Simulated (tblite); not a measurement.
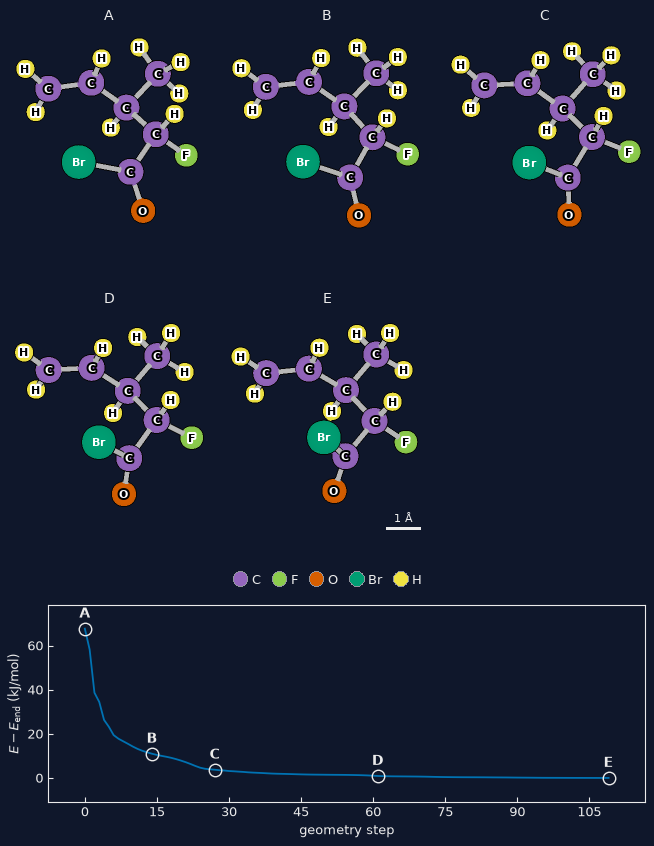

Frames of a relaxation of C$_{6}$H$_{8}$BrFO, marked on the history of the run. Style: ball-and-stick. Shown at a tilt.

The calculation used tblite 0.8.0, GFN2-xTB geometry optimisation, gas phase. 

### What happens along the run?

The atom that moves furthest after the best rigid fit is the Br atom (1.06 Å). By element the largest moves are Br 1.06 Å, O 0.86 Å, H 0.45 Å, F 0.13 Å, C 0.12 Å. Near-neighbour distances that change, for instance: C–O 1.240 → 1.177 Å, Br–C 1.923 → 1.961 Å, C–C 1.516 → 1.546 Å, C–H 1.111 → 1.082 Å. Bond angles that change, for instance: C–C–Br 122.2° → 111.4°, C–C–O 119.7° → 129.0°, C–C–H 113.7° → 107.0°. Among other motions, groups turn about C–C by about 40°. The energy falls by 67.7 kJ/mol in 109 geometry steps. From step 0 to 14: Br and H atoms move most (0.25 Å), energy −56.7 kJ/mol. From step 14 to 27: the O atom moves most (0.37 Å), energy −7.23 kJ/mol. From step 27 to 61: the O atom moves most (0.31 Å), energy −2.84 kJ/mol. From step 61 to 109: the Br atom moves most (0.28 Å), energy −0.89 kJ/mol.

| step | E − E(0), kJ/mol |
| --- | --- |
| 0 | 0.00 |
| 1 | -9.45 |
| 2 | -29.04 |
| 3 | -33.22 |
| 4 | -41.37 |
| 5 | -44.48 |
| 6 | -48.26 |
| 7 | -49.89 |
| 8 | -51.07 |
| 9 | -52.23 |
| 10 | -53.46 |
| 15 | -57.24 |
| 20 | -59.80 |
| 26 | -63.74 |
| 31 | -64.65 |
| 36 | -65.34 |
| 41 | -65.81 |
| 46 | -66.10 |
| 52 | -66.25 |
| 57 | -66.39 |
| 62 | -66.85 |
| 67 | -66.99 |
| 73 | -67.19 |
| 78 | -67.33 |
| 83 | -67.38 |
| 88 | -67.46 |
| 93 | -67.56 |
| 99 | -67.62 |
| 104 | -67.65 |
| 109 | -67.67 |

The GFN2-xTB geometry optimisation behind this (17 atoms in its input) needed 0.7 s (wall time) on one thread of Arm Neoverse V2, with a peak memory of 0.18 GiB. The host was shared with other jobs, which can slow a run.
